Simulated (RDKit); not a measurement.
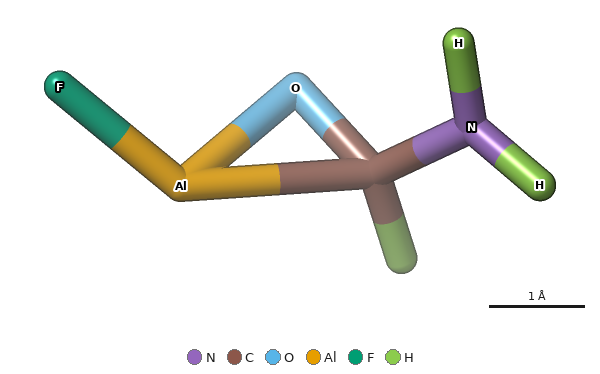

**Figure 1.** The input geometry (stick view, seen at a tilt). Sticks mark near contacts. Bond lengths as drawn: Al–C 2.07 Å, Al–F 1.66 Å, Al–O 1.84 Å, C–H 1.09 Å, C–N 1.36 Å, C–O 1.33 Å and H–N 1.00 to 1.01 Å.

**Property calculation of CH3AlFNO**

System: CH3AlFNO, SMILES N[CH]1[O][Al]1[F].
Method: EHT (RDKit 2026.09.1).

The geometry comes from this level: GFN2-xTB.

## What the program printed
```
23 orbitals, 28 valence electrons, sum of one-electron energies -563.1064 eV
   6   -18.1508 eV
   7   -18.1411 eV
   8   -16.9185 eV
   9   -15.8649 eV
  10   -15.6215 eV
  11   -15.3874 eV
  12   -14.2154 eV
  13   -13.8602 eV
  14   -10.4631 eV (HOMO)
  15    -7.1167 eV (LUMO)
  16    -4.7974 eV
  17     2.5695 eV
Mulliken charges: N1=-0.589 C2=+0.248 O3=-1.249 Al4=+1.901 F5=-0.771 H6=+0.222 H7=+0.225 H8=+0.013
reduced overlap populations above 0.1
  N1-C2   0.742
  C2-O3   0.601
  C2-Al4   0.345
  O3-Al4   0.165
  Al4-F5   0.337
  N1-H6   0.732
  N1-H7   0.734
  C2-H8   0.812
```

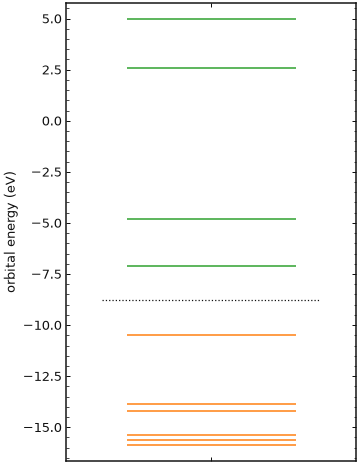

**Figure 2.** Orbital energies near the frontier; the dotted line parts filled from empty levels, and levels within 0.02 eV of each other stand side by side. Highest filled −10.46 eV, lowest empty −7.12 eV, 3.34 eV apart.

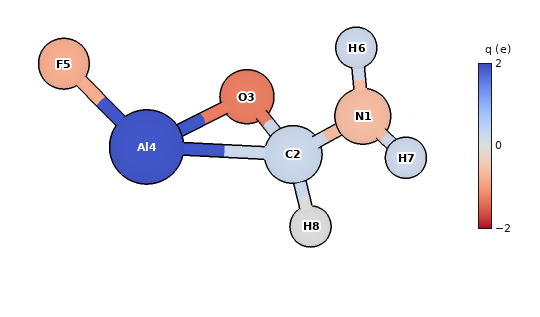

**Figure 3.** Mulliken charges, as the colour of each atom (ball-and-stick view, seen at a tilt; atoms are numbered from 1 in the order of the input). By element: N −0.59, C +0.25, O −1.25, Al +1.90, F −0.77 and H +0.01 to +0.22 e.

This output came from the following input.

## Input file (run.py)
```python
# eht eht with RDKit
import json
import numpy as np
from rdkit import Chem
from rdkit.Chem import AllChem
from rdkit.Chem import rdDetermineBonds
from rdkit.Chem import rdEHTTools

molecule = Chem.MolFromXYZFile("mol.xyz")
symbols = [a.GetSymbol() for a in molecule.GetAtoms()]
start = molecule.GetConformer().GetPositions().copy()

ok, res = rdEHTTools.RunMol(molecule, keepOverlapAndHamiltonianMatrices=True)
if not ok:
    raise RuntimeError("the extended Hueckel run failed")
eps = np.array(res.GetOrbitalEnergies())
nel = res.numElectrons
homo = (nel + 1) // 2 - 1
print(f"{res.numOrbitals} orbitals, {nel} valence electrons, sum of one-electron energies {res.totalEnergy:.4f} eV")
for i in range(max(0, homo - 8), min(len(eps), homo + 4)):
    print(f"{i + 1:4d} {eps[i]:10.4f} eV", "(HOMO)" if i == homo else "(LUMO)" if i == homo + 1 else "")
q = np.array(res.GetAtomicCharges())
print("Mulliken charges:", " ".join(f"{a}{i + 1}={c:+.3f}" for i, (a, c) in enumerate(zip(symbols, q))))
op = res.GetReducedOverlapPopulationMatrix()
pairs = [(k, i, op[i * (i + 1) // 2 + k]) for i in range(len(symbols)) for k in range(i) if abs(op[i * (i + 1) // 2 + k]) > 0.1]
print("reduced overlap populations above 0.1")
for k, i, p in pairs:
    print(f"  {symbols[k]}{k + 1}-{symbols[i]}{i + 1} {p:7.3f}")
json.dump(dict(symbols=symbols, start=start.tolist(), energy=res.totalEnergy * 23.060548, homo=eps[homo], lumo=eps[homo + 1] if homo + 1 < len(eps) else None, orbital_energies=eps.round(4).tolist(), charges_mulliken=q.tolist(), bond_orders=[[k + 1, i + 1, round(p, 4)] for k, i, p in pairs], nel=nel), open("results.json", "w"))
```

## File mol.xyz
```
8

N      0.727140    -0.319620     1.117740
C     -0.329780    -0.354620     0.262890
O     -0.084800    -0.683150    -1.003870
Al    -0.938690     0.924750    -1.251910
F     -0.353600     1.440840    -2.719470
H      1.630080    -0.092320     0.734900
H      0.586610    -0.204940     2.105400
H     -1.236960    -0.710930     0.754330
```

Launched with:
```bash
python run.py
```

## Key numbers

| quantity | value |
| --- | --- |
| outcome | converged |
| total energy | −20.693778 hartree |
| HOMO | −10.46 eV |
| LUMO | −7.12 eV |
| hardware | 1 thread of Arm Neoverse N1, 24 GiB of memory available, shared host |
| peak memory | 0.073 GiB |

The RDKit run behind this (8 atoms in its input) took 0.26 s (wall time) on one thread of Arm Neoverse N1. The machine was shared with other jobs, which can slow a run.
